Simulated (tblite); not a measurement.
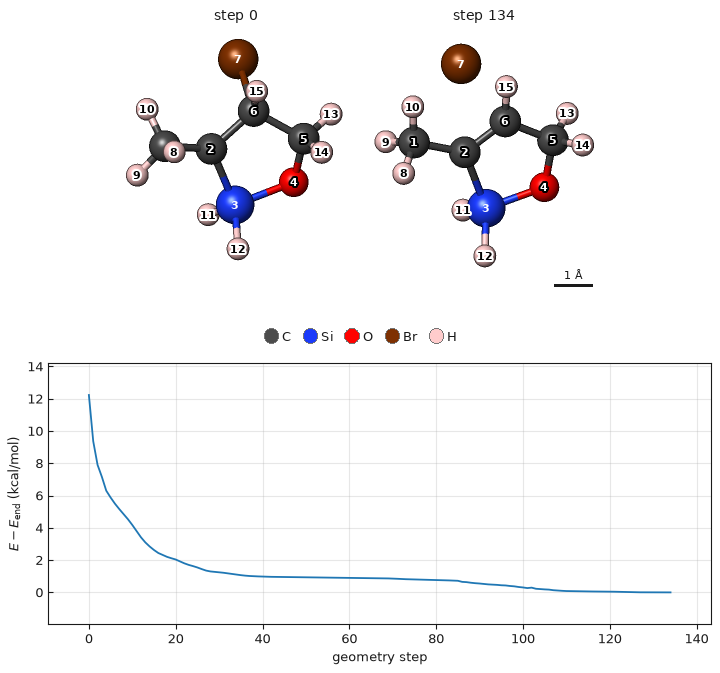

First and last geometry of a relaxation of C4H8BrOSi (multiplicity 2), with the history of the run. A ball-and-stick model, seen at a tilt.

All numbers below come from tblite, GFN2-xTB geometry optimisation, gas phase. 

Q: Read the history and describe the run.

A: It converged. Over 134 geometry steps the energy falls by 12.2 kcal/mol. The largest move after the best rigid fit is that of H9, 1.02 Å. Largest moves by element: H 1.02 Å, Br 0.84 Å, C 0.46 Å, O 0.34 Å, Si 0.14 Å. Among the contacts that change: C6–Br7 1.955 → 2.907 Å, C5–Br7 2.893 → 3.515 Å, C2–Br7 2.792 → 3.114 Å, C2–C6 1.496 → 1.349 Å. Bonds break, among them: C6–Br7 (1.95 → 2.91 Å). Among the angles between lasting bonds that change: C2–C6–H15 113.4° → 125.6°, C5–C6–H15 110.7° → 118.7°, C2–C6–C5 108.3° → 115.5°. Among other motions, torsion angles change about C1–C2 by about 45°. The run took 0.94 s on 1 thread of Arm Neoverse V2, with other jobs on the host.
